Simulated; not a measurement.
**CH4BSbZn: vertical energies of changing the electron count**

What does it cost to change the electron count of CH4BSbZn? The task is vertical energies of changing the electron count, for CH4BSbZn. SMILES: [ZnH][CH]1[BH][SbH]1.

Program: an electronic-structure code through its Python package. Level of theory: r2SCAN/def2-SVP. These are calculated values, not measurements.

## Step 1: The system

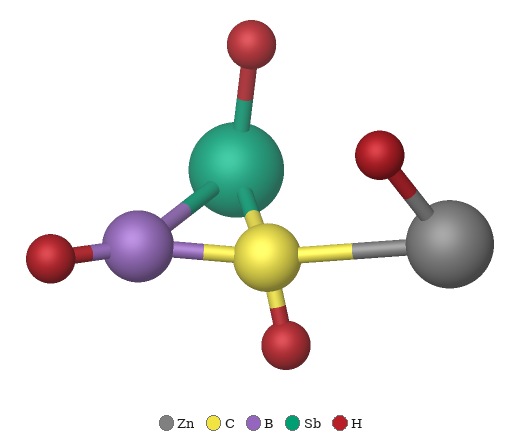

The structure that the script starts from, seen from a chosen angle (zinc grey, carbon yellow, boron purple, antimony teal, hydrogen red).

No structure file is read: the coordinates are typed or built in the script.

## Step 2: Script

run_ip.py

```python
"""Vertical ionisation energy of CH4BSbZn."""

import logging
import sys

import dft as az

logging.basicConfig(stream=sys.stdout, format="%(levelname)s:%(name)s:%(message)s")
log = logging.getLogger("calc")
log.setLevel(logging.INFO)

BASIS_SET = "def2-SVP"
XC = "r2SCAN"


def total_energy(molecule, charge=0, unpaired=0):
    calc = (
        molecule.calculation()
        .basis(gaussian=BASIS_SET)
        .functional(XC)
    )
    if charge:
        calc = calc.charge(charge)
    if unpaired:
        calc = calc.spin("collinear", total=unpaired)
    report = calc.run(threads=1, pin="off").report
    if report["published_state_doubts"]:
        print("  doubts:", report["published_state_doubts"])
    return report["free_energy_ev"]

ch4bsbzn = (
    az.Crystal.molecule()
    .atom("Zn", [-1.5211, -1.3893, 1.2787])
    .atom("C", [-0.487, 0.1751, -0.0237])
    .atom("B", [0.4624, 1.3283, -0.5341])
    .atom("Sb", [0.5902, -0.7988, -1.511])
    .atom("H", [-0.1376, -0.9135, 1.9406])
    .atom("H", [-1.5169, 0.4339, -0.348])
    .atom("H", [0.9062, 2.4446, -0.4674])
    .atom("H", [1.7959, -1.3375, -0.3909])
)

# delta-SCF style differences, no relaxation
parent = total_energy(ch4bsbzn, 0, 0)
cation = total_energy(ch4bsbzn, 1, 1)
log.info(f"E(N)   = {parent:.5f} eV")
log.info(f"E(N-1) = {cation:.5f} eV  (1 unpaired)")
log.info(f"vertical ionisation energy {cation - parent:.3f} eV")
```

## Step 3: The input behind the calls

The package turns the script's settings into the engine's input (first run):

```yaml
crystal:
  periodic: [false, false, false]
  atoms:
    - { symbol: Zn, position_ang: [-1.5211, -1.3893, 1.2787] }
    - { symbol: C, position_ang: [-0.487, 0.1751, -0.0237] }
    - { symbol: B, position_ang: [0.4624, 1.3283, -0.5341] }
    - { symbol: Sb, position_ang: [0.5902, -0.7988, -1.511] }
    - { symbol: H, position_ang: [-0.1376, -0.9135, 1.9406] }
    - { symbol: H, position_ang: [-1.5169, 0.4339, -0.348] }
    - { symbol: H, position_ang: [0.9062, 2.4446, -0.4674] }
    - { symbol: H, position_ang: [1.7959, -1.3375, -0.3909] }
basis:
  gaussian:
    orbitals: def2-SVP
hamiltonian:
  xc: r2scan
```

## Step 4: The run

Started as:

```console
$ python run_ip.py
```

Output:

```text
INFO:calc:E(N)   = -56722.89086 eV
INFO:calc:E(N-1) = -56716.14707 eV  (1 unpaired)
INFO:calc:vertical ionisation energy 6.744 eV
```

Wall time 57 s (1 thread of Arm Neoverse V1, shared host); peak memory 0.38 GiB.

## Step 5: What changed from run to run

The engine's inputs for the other runs:

Run 2, against run 1:

```diff
@@ -16,0 +17,4 @@
+magnetization:
+  spin_polarized: true
+  initial_magnetization: 1.0
+total_charge: 1.0
```

## Step 6: What each run gave

From the records of these 2 runs:

```
run               system  unpaired or total moment  energy (eV)  <S²>  SCF cycles  CPU time (s)
  1             CH4BSbZn                   not set  -56722.8909  0.00          36            12
  2  CH4BSbZn, charge +1                         1  -56716.1471  0.80          84            45
```

Totals carry meaning only in balanced differences at one level of theory.

## Step 7: Results

| quantity | value |
| --- | --- |
| vertical ionisation energy | 6.744 eV |
| runs compared | 2 |

The ionisation energy is a difference of two total energies at the neutral geometry. At this unrelaxed geometry removing an electron costs 6.74 eV. Notes:
- The geometry is a force-field or estimated start, not a minimum of this method, and the basis set is short of its limit. All parts are taken at fixed geometry, without zero-point energy. At an unrelaxed start these energies can be a whole eV from those at the minimum, and a small affinity can change sign.
- def2 sets replace the cores of elements past krypton by effective core potentials.
